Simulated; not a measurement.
## CH₅O₂Si: molecular dynamics (part 2 of 3)

Continued. System: CH₅O₂Si, multiplicity 2, SMILES C[SiH]([O])O. Method: UKS revPBE-d4/6-31G*. The geometry comes from this level: PBE0-D4/def2-TZVP.

Geometry of the input (Å):
```
C  0.2444  1.2305  -0.0903
Si -0.2721  -0.5161  0.2452
O  0.0277  -0.9675  1.8051
O  0.4472  -1.4334  -0.9063
H  -0.2511  1.9151  0.5995
H  -0.0146  1.5046  -1.1151
H  1.3250  1.3341  0.0275
H  -1.7542  -0.7293  0.2771
H  0.3364  -2.3842  -0.8596
```

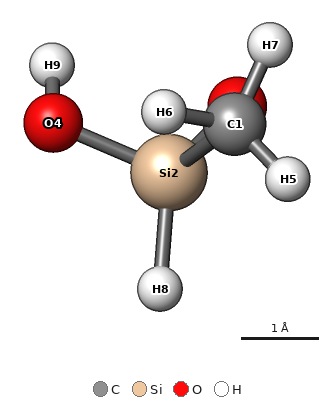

*The geometry at step 19 of the log (ball-and-stick view, seen at a tilt; atoms are numbered from 1 in the order of the input).*

Trajectory as extended XYZ, continued:
```
9
Properties=species:S:1:pos:R:3:forces:R:3 step=5 time_fs=10.0 energy=-13086.43287 temperature=526.7
C     0.3016    1.2421   -0.0670   -0.9588  -0.3467  -0.1617
Si   -0.3705   -0.5253    0.2286    0.3618   1.0110   0.1236
O     0.0998   -0.9546    1.7328    0.0678  -0.2444   1.3596
O     0.4896   -1.4185   -0.8778   -0.5636  -0.9646  -0.1185
H    -0.2541    1.9700    0.5348    0.0216   0.2390   0.0501
H     0.2423    1.4969   -1.1414    0.1742   0.0478   0.1641
H     1.3422    1.1782    0.2841    0.0544   0.0826  -0.1165
H    -1.8043   -1.0497    0.5327    0.2102   0.5037  -0.4892
H     0.3589   -2.2793   -0.4016    0.6323  -0.3283  -0.8114
9
Properties=species:S:1:pos:R:3:forces:R:3 step=6 time_fs=12.0 energy=-13086.35078 temperature=469.4
C     0.3080    1.2431   -0.0646   -2.3535  -0.3684   1.0607
Si   -0.3907   -0.5230    0.2271    1.1489   0.7743  -0.1747
O     0.1147   -0.9539    1.7275    0.0469  -0.1731   1.2947
O     0.4964   -1.4225   -0.8764   -0.7204  -1.5479   0.4850
H    -0.2499    2.0004    0.5196    0.1920  -0.0574  -0.1199
H     0.3303    1.4995   -1.0905   -0.0499   0.3875  -1.5651
H     1.3007    1.1593    0.2943    1.4552  -0.0681   0.6074
H    -1.7761   -1.0623    0.5357   -0.2966   0.3907  -0.4158
H     0.4212   -2.3042   -0.3758    0.5773   0.6624  -1.1722
9
Properties=species:S:1:pos:R:3:forces:R:3 step=7 time_fs=14.0 energy=-13086.42517 temperature=521.7
C     0.3069    1.2429   -0.0588   -1.2603  -0.1655   0.4190
Si   -0.4093   -0.5197    0.2254    1.9700   0.4774  -0.3980
O     0.1297   -0.9535    1.7253   -0.0149  -0.0798   1.1346
O     0.5015   -1.4303   -0.8738   -0.7166  -0.6508   0.2545
H    -0.2382    2.0287    0.4998    0.1769  -0.1183  -0.1028
H     0.4164    1.5168   -1.0996   -0.2162   0.0910  -0.7208
H     1.3149    1.1378    0.3277    0.5174  -0.0209   0.4329
H    -1.7592   -1.0599    0.5227   -0.7944   0.2472  -0.3184
H     0.5057   -2.3038   -0.3950    0.3380   0.2196  -0.7009
9
Properties=species:S:1:pos:R:3:forces:R:3 step=8 time_fs=16.0 energy=-13086.40260 temperature=513.2
C     0.3017    1.2422   -0.0517    0.7480  -0.0370  -0.8120
Si   -0.4252   -0.5157    0.2231    2.4344  -0.0067  -0.4237
O     0.1446   -0.9534    1.7259   -0.1342   0.0255   0.8926
O     0.5049   -1.4396   -0.8706   -0.8594   0.9674  -0.3878
H    -0.2198    2.0524    0.4760   -0.0026   0.0269   0.0592
H     0.4944    1.5377   -1.1362   -0.5392  -0.4329   0.9422
H     1.3489    1.1154    0.3778   -0.9843   0.1484  -0.1414
H    -1.7728   -1.0481    0.4976   -0.8948   0.2253  -0.2779
H     0.6033   -2.2949   -0.4410    0.2322  -0.9168   0.1488
9
Properties=species:S:1:pos:R:3:forces:R:3 step=9 time_fs=18.0 energy=-13086.37321 temperature=483.3
C     0.2989    1.2413   -0.0471    1.4165  -0.0042  -1.0431
Si   -0.4378   -0.5117    0.2203    2.3444  -0.6290  -0.2237
O     0.1593   -0.9532    1.7286   -0.3047   0.1279   0.6057
O     0.5062   -1.4466   -0.8684   -0.7501   0.4924  -0.1321
H    -0.2015    2.0772    0.4545   -0.1364   0.0304   0.1300
H     0.5517    1.5420   -1.1369   -0.7038  -0.5957   1.2951
H     1.3452    1.0987    0.4225   -1.3057   0.2089  -0.3452
H    -1.8207   -1.0276    0.4618   -0.4626   0.3631  -0.2995
H     0.7098   -2.3212   -0.4813   -0.0977   0.0062   0.0129
9
Properties=species:S:1:pos:R:3:forces:R:3 step=10 time_fs=20.0 energy=-13086.39894 temperature=498.3
C     0.3007    1.2405   -0.0459    0.4238   0.0468  -0.2247
Si   -0.4472   -0.5085    0.2171    1.9750  -1.0980   0.0408
O     0.1732   -0.9527    1.7328   -0.4926   0.2088   0.3048
O     0.5056   -1.4525   -0.8664   -0.3448  -0.4313   0.1659
H    -0.1883    2.1032    0.4379   -0.1606  -0.2229   0.0417
H     0.5822    1.5235   -1.0878   -0.4879  -0.3453   0.2098
H     1.2915    1.0900    0.4540   -0.4113   0.1030  -0.0135
H    -1.8865   -0.9932    0.4145    0.1685   0.4975  -0.3061
H     0.8128   -2.3473   -0.5213   -0.6701   1.2413  -0.2187
9
Properties=species:S:1:pos:R:3:forces:R:3 step=11 time_fs=22.0 energy=-13086.31138 temperature=419.9
C     0.3038    1.2398   -0.0455   -1.4567  -0.0978   1.0868
Si   -0.4539   -0.5069    0.2140    1.7069  -1.3097   0.1885
O     0.1860   -0.9517    1.7377   -0.6685   0.2745   0.0311
O     0.5043   -1.4594   -0.8640   -0.4969   0.1936  -0.1011
H    -0.1813    2.1207    0.4228   -0.2104  -0.4007  -0.0496
H     0.5940    1.4917   -1.0306    0.0995   0.1346  -1.6952
H     1.2219    1.0852    0.4850    1.0542  -0.0929   0.6674
H    -1.9458   -0.9397    0.3554    0.6442   0.4984  -0.2566
H     0.8902   -2.3258   -0.5696   -0.6723   0.8000   0.1287
9
Properties=species:S:1:pos:R:3:forces:R:3 step=12 time_fs=24.0 energy=-13086.29452 temperature=398.1
C     0.3023    1.2388   -0.0415   -1.1585  -0.2401   0.8938
Si   -0.4582   -0.5071    0.2111    1.7021  -1.3849   0.1817
O     0.1972   -0.9500    1.7427   -0.8175   0.3745  -0.1600
O     0.5017   -1.4658   -0.8619   -1.4594   1.9174  -0.6607
H    -0.1824    2.1229    0.4059   -0.3591  -0.2404  -0.0276
H     0.6096    1.4651   -1.0383    0.1509   0.0301  -1.2300
H     1.1926    1.0769    0.5417    0.9982   0.0069   0.4342
H    -1.9805   -0.8669    0.2863    0.8287   0.3624  -0.1757
H     0.9421   -2.2737   -0.6132    0.1145  -0.8259   0.7443
9
Properties=species:S:1:pos:R:3:forces:R:3 step=14 time_fs=28.0 energy=-13086.29017 temperature=408.4
C     0.2940    1.2339   -0.0274    1.3274  -0.4430  -0.0335
Si   -0.4597   -0.5130    0.2063    2.2015  -0.8849   0.5562
O     0.2136   -0.9435    1.7510   -0.9439   0.4976  -0.6247
O     0.4861   -1.4662   -0.8624   -0.4502  -0.1741  -0.3225
H    -0.2299    2.1109    0.3699   -0.3375   0.0132  -0.0893
H     0.6414    1.4006   -1.1193   -0.4385  -0.3192   1.5135
H     1.2036    1.0731    0.6651   -0.7014   0.4888  -1.1247
H    -1.9596   -0.6872    0.1261    0.2413  -0.0961  -0.1411
H     1.0534   -2.2471   -0.6181   -0.8987   0.9176   0.2661
9
Properties=species:S:1:pos:R:3:forces:R:3 step=15 time_fs=30.0 energy=-13086.39689 temperature=510.3
C     0.2952    1.2294   -0.0203    0.4861  -0.1893   0.5330
Si   -0.4561   -0.5181    0.2049    2.5684  -0.5877   0.7160
O     0.2186   -0.9384    1.7532   -1.0826   0.4836  -0.7701
O     0.4755   -1.4652   -0.8642   -0.4912  -0.1724  -0.4377
H    -0.2757    2.1063    0.3485   -0.0389  -0.3084  -0.2372
H     0.6349    1.3493   -1.0873   -0.1971  -0.0790   0.7544
H     1.1788    1.0963    0.6721   -0.2602   0.4654  -0.7730
H    -1.9265   -0.5977    0.0362   -0.2673  -0.2919  -0.0566
H     1.0740   -2.2059   -0.5978   -0.7173   0.6795   0.2713
9
Properties=species:S:1:pos:R:3:forces:R:3 step=16 time_fs=32.0 energy=-13086.43152 temperature=557.6
C     0.2980    1.2243   -0.0114   -1.2900   0.0047   1.3599
Si   -0.4491   -0.5240    0.2045    2.4466  -0.4009   0.8587
O     0.2209   -0.9321    1.7536   -1.1947   0.4839  -0.8789
O     0.4637   -1.4645   -0.8671   -1.4487   0.8406  -0.9803
H    -0.3231    2.0899    0.3180    0.1368  -0.4325  -0.2532
H     0.6208    1.2949   -1.0264    0.3278   0.1679  -1.1639
H     1.1439    1.1373    0.6494    0.9542   0.3392   0.3302
H    -1.9036   -0.5192   -0.0561   -0.3916  -0.3871   0.0404
H     1.0672   -2.1385   -0.5670    0.4598  -0.6158   0.6870
9
Properties=species:S:1:pos:R:3:forces:R:3 step=17 time_fs=34.0 energy=-13086.47797 temperature=614.5
C     0.2966    1.2192    0.0018   -1.4033  -0.1014   1.0053
Si   -0.4386   -0.5304    0.2052    1.7414  -0.1717   0.9559
O     0.2204   -0.9247    1.7518   -1.2384   0.4614  -0.9220
O     0.4483   -1.4619   -0.8723   -0.8747   0.0969  -0.9177
H    -0.3654    2.0569    0.2777    0.0116  -0.1199  -0.0923
H     0.6192    1.2467   -1.0099    0.3281   0.1793  -1.4324
H     1.1455    1.1915    0.6394    1.2677   0.3400   0.7686
H    -1.8958   -0.4554   -0.1472   -0.0630  -0.4310   0.2197
H     1.0780   -2.0945   -0.5098    0.2305  -0.2535   0.4149
9
Properties=species:S:1:pos:R:3:forces:R:3 step=18 time_fs=36.0 energy=-13086.54464 temperature=677.6
C     0.2907    1.2137    0.0184    0.9266  -0.2202  -0.0997
Si   -0.4257   -0.5372    0.2073    0.8685   0.1189   0.9133
O     0.2168   -0.9161    1.7478   -1.1968   0.3984  -0.8535
O     0.4308   -1.4590   -0.8798    0.5375  -1.3070  -0.2861
H    -0.4074    2.0192    0.2337   -0.2142   0.3077   0.0966
H     0.6302    1.2053   -1.0483   -0.2585   0.1506   0.3873
H     1.1957    1.2589    0.6587   -0.2295   0.2951  -0.1631
H    -1.8903   -0.4078   -0.2301    0.3362  -0.4597   0.4446
H     1.0977   -2.0602   -0.4364   -0.7698   0.7161  -0.4395
9
Properties=species:S:1:pos:R:3:forces:R:3 step=19 time_fs=38.0 energy=-13086.46532 temperature=614.9
C     0.2878    1.2075    0.0347    2.0319   0.3380  -0.5628
Si   -0.4115   -0.5437    0.2106    0.1178   0.3940   0.7216
O     0.2104   -0.9064    1.7417   -1.0729   0.3018  -0.6722
O     0.4145   -1.4593   -0.8879    0.7599  -1.4607  -0.1777
H    -0.4578    1.9931    0.1933    0.0035   0.1729   0.1452
H     0.6313    1.1695   -1.0719   -0.5139   0.1802   1.3260
H     1.2373    1.3379    0.6719   -1.2836   0.0631  -0.7326
H    -1.8719   -0.3777   -0.2962    0.5177  -0.4558   0.6210
H     1.0880   -1.9982   -0.3797   -0.5605   0.4663  -0.6685
9
Properties=species:S:1:pos:R:3:forces:R:3 step=20 time_fs=40.0 energy=-13086.47399 temperature=618.8
C     0.2915    1.2023    0.0492    1.2336   1.1386  -0.4875
Si   -0.3972   -0.5498    0.2149   -0.4489   0.6235   0.4577
O     0.2014   -0.8961    1.7340   -0.8754   0.1819  -0.3762
O     0.4000   -1.4631   -0.8966   -0.0521  -0.7790  -0.7480
H    -0.5082    1.9736    0.1583    0.4740  -0.2781   0.1700
H     0.6128    1.1405   -1.0448   -0.3172   0.1713   0.8925
H     1.2298    1.4195    0.6571   -1.1234  -0.1123  -0.4828
H    -1.8334   -0.3651   -0.3387    0.4108  -0.4020   0.6907
H     1.0567   -1.9183   -0.3485    0.6986  -0.5439  -0.1164
9
Properties=species:S:1:pos:R:3:forces:R:3 step=21 time_fs=42.0 energy=-13086.45477 temperature=592.8
C     0.2991    1.2008    0.0622   -0.6931   1.2833  -0.0106
Si   -0.3834   -0.5550    0.2199   -0.6550   0.7223   0.1857
O     0.1902   -0.8852    1.7253   -0.6170   0.0502   0.0665
O     0.3853   -1.4687   -0.9070    0.0549  -0.7653  -0.6232
H    -0.5405    1.9434    0.1297    0.5540  -0.3873   0.2536
H     0.5819    1.1179   -0.9833    0.2285   0.0541  -0.7274
H     1.1792    1.4971    0.6236    0.1949   0.0535   0.4599
H    -1.7789   -0.3678   -0.3548   -0.0041  -0.2892   0.6107
H     1.0521   -1.8587   -0.3216    0.9369  -0.7216  -0.2152
9
Properties=species:S:1:pos:R:3:forces:R:3 step=22 time_fs=44.0 energy=-13086.34094 temperature=496.6
C     0.3045    1.2035    0.0752   -1.5108   0.7878   0.1115
Si   -0.3704   -0.5593    0.2252   -0.4590   0.6545  -0.1425
O     0.1774   -0.8742    1.7168   -0.3151  -0.0890   0.6640
O     0.3707   -1.4763   -0.9191    1.2110  -1.2421   0.3893
H    -0.5518    1.8981    0.1107    0.0263   0.0081   0.3292
H     0.5598    1.0974   -0.9494    0.5927  -0.0394  -1.6311
H     1.1358    1.5770    0.6077    1.1523   0.2784   1.0478
H    -1.7245   -0.3816   -0.3476   -0.6334  -0.1352   0.3928
H     1.0833   -1.8267   -0.3028   -0.0641  -0.2230  -1.1612
9
Properties=species:S:1:pos:R:3:forces:R:3 step=23 time_fs=46.0 energy=-13086.34486 temperature=487.7
C     0.3050    1.2087    0.0887    0.3722   0.7253  -0.6618
Si   -0.3581   -0.5627    0.2303   -0.3008   0.5343  -0.6666
O     0.1639   -0.8634    1.7098    0.0033  -0.2334   1.3417
O     0.3590   -1.4869   -0.9302    1.5083  -1.1603   0.7117
H    -0.5621    1.8530    0.1042   -0.6234   0.5037   0.3191
H     0.5602    1.0752   -0.9781    0.3538   0.1832  -0.1238
H     1.1365    1.6680    0.6319    0.0936  -0.3710   0.2317
H    -1.6942   -0.4006   -0.3253   -1.0575  -0.0134   0.2039
H     1.1123   -1.8030   -0.3285   -0.3495  -0.1683  -1.3558
9
Properties=species:S:1:pos:R:3:forces:R:3 step=24 time_fs=48.0 energy=-13086.33506 temperature=491.0
C     0.3068    1.2162    0.1000    1.1614   1.2002  -1.2193
Si   -0.3461   -0.5653    0.2344   -0.6268   0.4523  -1.3598
O     0.1503   -0.8531    1.7060    0.2943  -0.3569   1.9619
O     0.3508   -1.5003   -0.9397    0.5998  -0.5666   0.1895
H    -0.5963    1.8271    0.1100   -0.3219   0.3409   0.2265
H     0.5743    1.0600   -1.0116    0.0817   0.4607   1.1505
H     1.1408    1.7451    0.6651   -0.8094  -1.0218  -0.4794
H    -1.7043   -0.4202   -0.2951   -0.8240   0.0096   0.2094
H     1.1280   -1.7858   -0.4064    0.4449  -0.5185  -0.6791
9
Properties=species:S:1:pos:R:3:forces:R:3 step=25 time_fs=50.0 energy=-13086.40848 temperature=577.7
C     0.3123    1.2277    0.1075    0.1116   1.3798  -1.2834
Si   -0.3349   -0.5673    0.2368   -1.1555   0.3413  -1.8871
O     0.1374   -0.8436    1.7070    0.4976  -0.4216   2.3645
O     0.3441   -1.5152   -0.9487   -0.2084  -0.0895  -0.1629
H    -0.6431    1.8141    0.1245    0.5261  -0.1276   0.1012
H     0.5916    1.0624   -1.0010    0.0266   0.5787   1.1611
H     1.1140    1.7834    0.6800   -0.6353  -0.9992  -0.4038
H    -1.7462   -0.4396   -0.2567   -0.1234  -0.0355   0.2981
H     1.1608   -1.7884   -0.5106    0.9608  -0.6263  -0.1876
9
Properties=species:S:1:pos:R:3:forces:R:3 step=26 time_fs=52.0 energy=-13086.52124 temperature=687.5
C     0.3182    1.2436    0.1109   -1.6121   0.6204  -0.8928
Si   -0.3252   -0.5689    0.2365   -1.3348   0.1521  -1.9446
O     0.1256   -0.8351    1.7137    0.5703  -0.4069   2.4144
O     0.3368   -1.5304   -0.9582    0.8437  -0.3135   0.2537
H    -0.6699    1.7961    0.1429    0.8365  -0.2213  -0.0266
H     0.6099    1.0870   -0.9459    0.2472   0.4849  -0.0688
H     1.0627    1.7835    0.6795    0.4760  -0.2550   0.4664
H    -1.7931   -0.4604   -0.2067    0.4961  -0.0788   0.2824
H     1.2306   -1.8149   -0.6225   -0.5230   0.0181  -0.4839
9
Properties=species:S:1:pos:R:3:forces:R:3 step=27 time_fs=54.0 energy=-13086.50631 temperature=708.5
C     0.3189    1.2616    0.1114   -2.1757  -0.3628  -0.0200
Si   -0.3173   -0.5703    0.2336   -1.0810  -0.0477  -1.6020
O     0.1151   -0.8275    1.7262    0.5286  -0.3342   2.0894
O     0.3315   -1.5464   -0.9671    1.3907  -0.3946   0.2394
H    -0.6647    1.7696    0.1604    0.2723   0.1849  -0.1150
H     0.6378    1.1304   -0.8931    0.5832   0.3219  -1.5782
H     1.0294    1.7738    0.6969    1.1784   0.2704   1.1535
H    -1.8211   -0.4843   -0.1457    0.7727  -0.0937   0.1463
H     1.2807   -1.8409   -0.7536   -1.4692   0.4559  -0.3134
9
Properties=species:S:1:pos:R:3:forces:R:3 step=28 time_fs=56.0 energy=-13086.63733 temperature=830.5
C     0.3127    1.2786    0.1119    0.2026  -0.6451   0.0905
Si   -0.3109   -0.5718    0.2284   -0.4606  -0.2114  -1.1013
O     0.1058   -0.8207    1.7439    0.4267  -0.2419   1.5079
O     0.3296   -1.5634   -0.9755    0.2492   0.0419   0.0143
H    -0.6490    1.7500    0.1736   -0.7450   0.8195  -0.1350
H     0.6883    1.1863   -0.9006    0.2123   0.4170  -0.7648
H     1.0412    1.7744    0.7587    0.0955  -0.3940   0.2951
H    -1.8194   -0.5120   -0.0786    0.6625  -0.0906  -0.0559
H     1.2746   -1.8496   -0.8974   -0.6430   0.3046   0.1491
9
Properties=species:S:1:pos:R:3:forces:R:3 step=29 time_fs=58.0 energy=-13086.63527 temperature=855.5
C     0.3070    1.2935    0.1126    1.5859  -0.4440  -0.4635
Si   -0.3051   -0.5735    0.2217    0.4342  -0.2714  -0.5610
O     0.0976   -0.8144    1.7653    0.3140  -0.1556   0.8224
O     0.3283   -1.5804   -0.9839   -1.5986   0.6463   0.1566
H    -0.6619    1.7617    0.1817   -0.5114   0.7941  -0.1723
H     0.7471    1.2585   -0.9375   -0.5130   0.4381   0.8322
H     1.0567    1.7599    0.8321   -0.8591  -0.8429  -0.6219
H    -1.7921   -0.5433   -0.0133    0.1868  -0.0951  -0.2728
H     1.2439   -1.8466   -1.0362    0.9611  -0.0696   0.2803
9
Properties=species:S:1:pos:R:3:forces:R:3 step=30 time_fs=60.0 energy=-13086.61682 temperature=841.3
C     0.3064    1.3071    0.1119    0.6209  -0.1093  -0.7162
Si   -0.2987   -0.5756    0.2142    1.3404  -0.1496  -0.0268
O     0.0900   -0.8085    1.7889    0.2152  -0.0880   0.1537
O     0.3231   -1.5959   -0.9919   -0.7342   0.3640   0.1743
H    -0.6944    1.8040    0.1832    0.7060   0.1656  -0.2130
H     0.7866    1.3479   -0.9427   -0.7829   0.2578   1.3098
H     1.0393    1.7129    0.8820   -0.8539  -0.6465  -0.7031
H    -1.7576   -0.5784    0.0418   -0.4507  -0.1238  -0.4333
H     1.2499   -1.8463   -1.1649   -0.0609   0.3298   0.4547
9
Properties=species:S:1:pos:R:3:forces:R:3 step=31 time_fs=62.0 energy=-13086.61947 temperature=852.8
C     0.3079    1.3204    0.1089   -0.9983  -0.3487  -0.7623
Si   -0.2904   -0.5780    0.2066    1.7142   0.0836   0.3324
O     0.0829   -0.8027    1.8129    0.1335  -0.0518  -0.4386
O     0.3161   -1.6107   -0.9996    0.3097   0.0696  -0.0674
H    -0.7000    1.8529    0.1765    1.1755  -0.2471  -0.1354
H     0.7962    1.4477   -0.8975   -0.4194   0.0732   0.5777
H     0.9890    1.6409    0.9052   -0.0420  -0.0756   0.1165
H    -1.7402   -0.6185    0.0806   -0.7246  -0.1589  -0.4604
H     1.2536   -1.8334   -1.2770   -1.1486   0.6557   0.8374
```

The run behind this (9 atoms in its input) took 47 s (wall time) on 4 threads of AMD EPYC 7B13. Launch command: `dft run in.yaml --threads 4 --pin off --events-out ev --progress --plain --max-ram 10444MiB`. The host was shared, and the program was a development build.
